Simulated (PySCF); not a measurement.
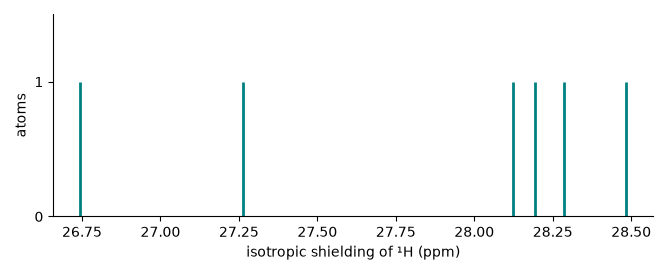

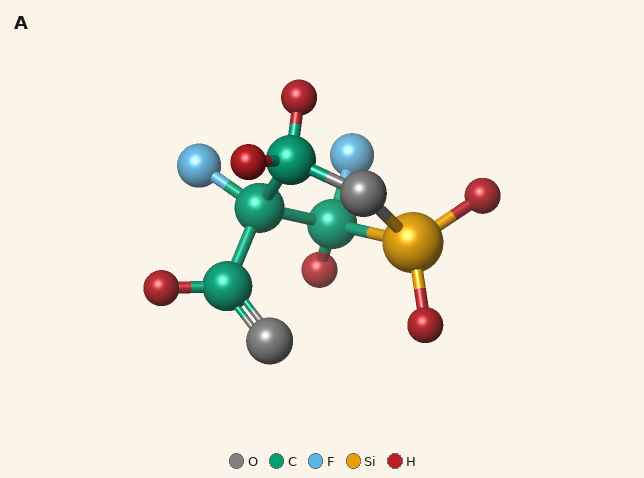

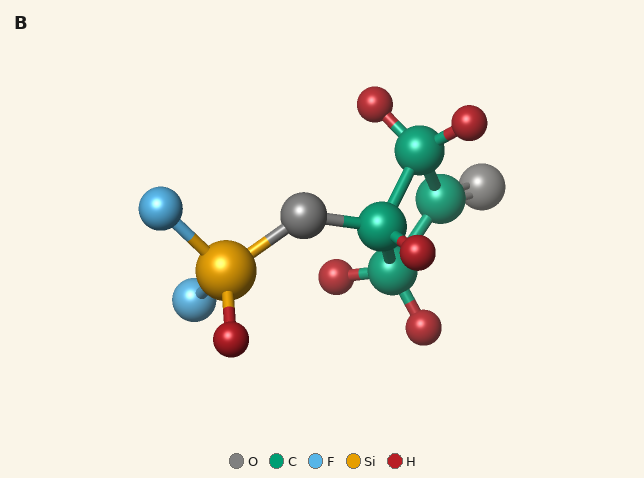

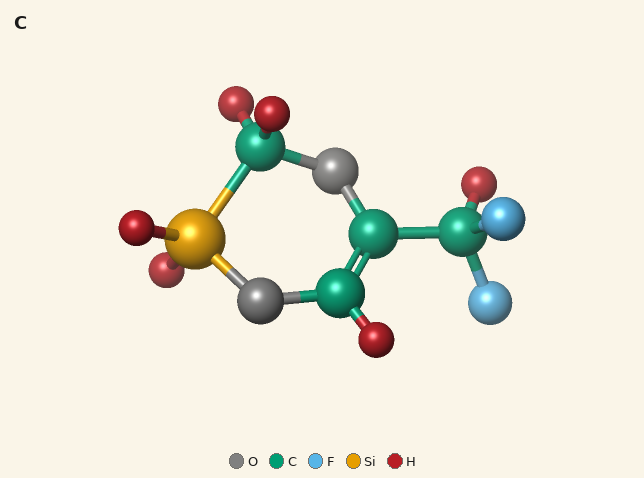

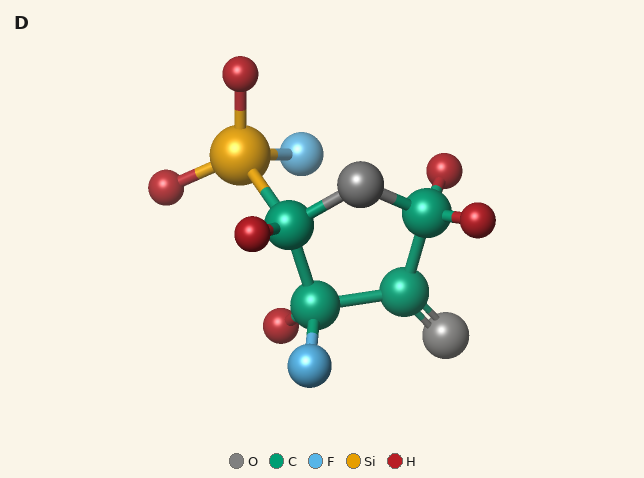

The sticks are computed shieldings of one of the molecules, for one fixed geometry (GFN2-xTB) with near-equal lines merged to their mean. Low shielding means a high chemical shift. Method: GIAO PBE0/pcSseg-1 NMR shielding, non-relativistic, gas phase (PySCF 2.14.0).

**Match the spectrum to a structure.**

B, `O=C1CC(O[SiH](F)F)C1`. Its 6 H atoms give lines at 26.75, 27.26, 28.12, 28.19, 28.29, 28.48 ppm.

The geometry is semi-empirical. Around Si such bond lengths and angles can be off by a tenth of an ångström or more and by several degrees, and values that hang on the shape move with them.

Timing: 4 timed runs behind this (PBE0/pcSseg-1 NMR shielding; inputs of 15 atoms) needed 57 to 71 s of wall time each, on one thread of Arm Neoverse N1. The hosts were shared with other jobs.
